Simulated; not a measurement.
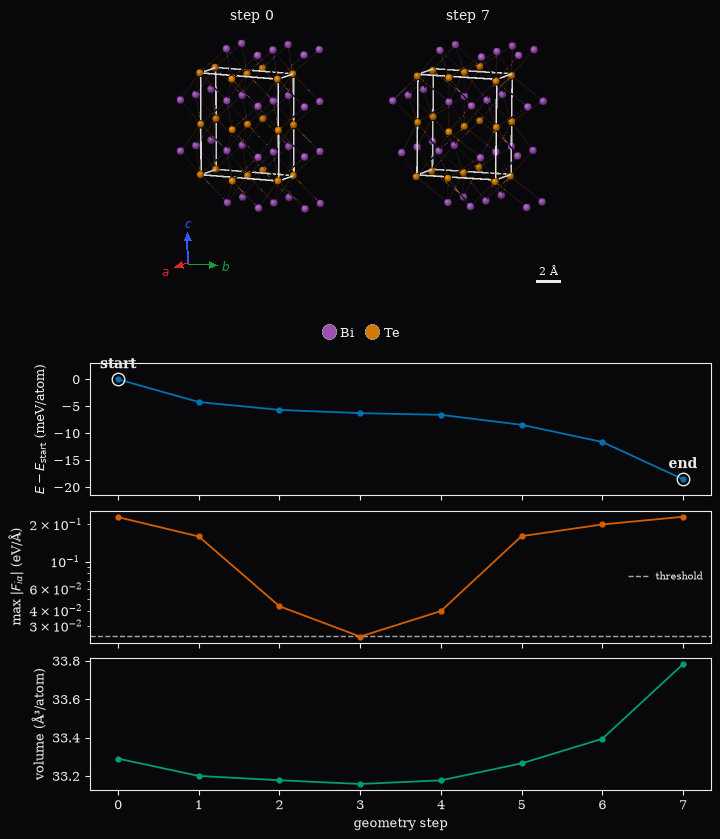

First and last geometry of a relaxation of a crystal of BiTe (a generated structure, set up in P1) (coarse preliminary run), with the history of the run. Style: ball-and-stick. Shown: the cell of the calculation, slightly off an axis.

These are results of an electronic-structure code, DFT PBE, scalar-relativistic, plane waves, PAW, not measurements. Set-up: plane-wave cutoff 420 eV; k-point mesh 6 × 4 × 4; occupations gaussian; smearing width 0.2 eV; no spin polarisation; cell and atoms relaxed; force threshold 0.025 eV/Å; at most 60 steps.

> What do the curves and the structures tell?

The run was cut off at its time limit before the relaxation converged, so the last structure is only a point on the way. A Bi atom moves most relative to the cell: 0.49 Å roughly along +b. Largest moves by element: Bi 0.49 Å, Te 0.22 Å. The drawn cell changes as follows: a 4.144 → 4.193 Å (+1.2 %), b 7.211 → 7.314 Å (+1.4 %), c 8.925 → 8.820 Å (−1.2 %), α 91.9° → 90.0°, β 89.0° → 89.3°; the volume changes by +1.5 %. Some distances before and after: Bi–Te 3.262 → 3.594 Å, Bi–Te 3.324 → 3.618 Å, Bi–Te 3.267 → 3.519 Å, Bi–Te 3.438 → 3.649 Å. Bond angles that change, for instance: Te–Bi–Te 137.8° → 155.5°, Te–Bi–Te 137.7° → 155.4°, Te–Bi–Te 139.0° → 155.7°. The space group stays P1 (No. 1). The energy falls by 18.5 meV per atom in 7 geometry steps. Largest force component: 0.23 eV/Å at the start, 0.23 eV/Å at the end. The pressure goes from −0.04 to 0.40 GPa. Cost: 9.4 min on 1 thread of Intel(R) Xeon(R) Platinum 8488C (Sapphire Rapids) (shared host), peak memory 0.98 GiB.
